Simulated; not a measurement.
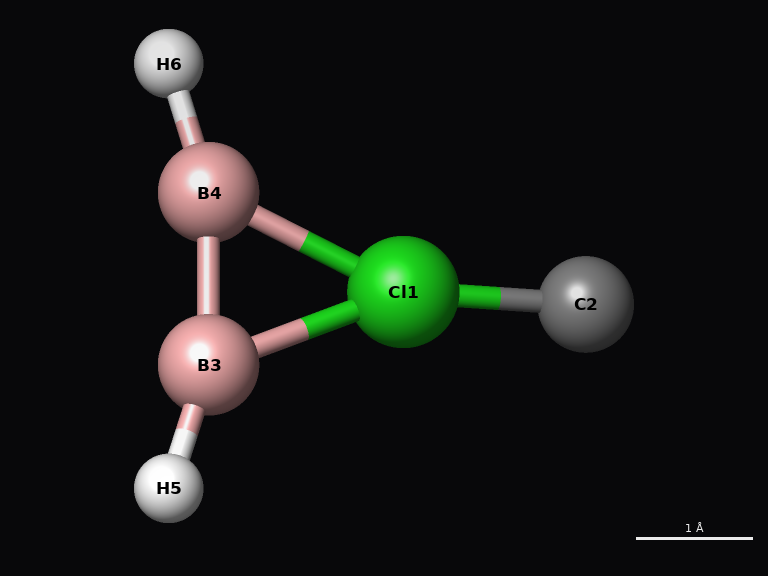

State: charge −1, singlet. The computed structure is the end point of a PBE0-D4/def2-TZVPD optimisation. No frequency run is at hand to confirm it as a minimum.

Give the bond lengths.

```tsv
bond	length (Å)
Cl1–C2	1.615
Cl1–B3	1.893
Cl1–B4	1.893
B3–B4	1.558
B3–H5	1.196
B4–H6	1.196
```

Cost: the PBE0-D4/def2-TZVPD run behind this (6 atoms in its input) took 27 s of wall time on 2 threads of Arm Neoverse V1. The host was shared with other jobs. The program was a development build.
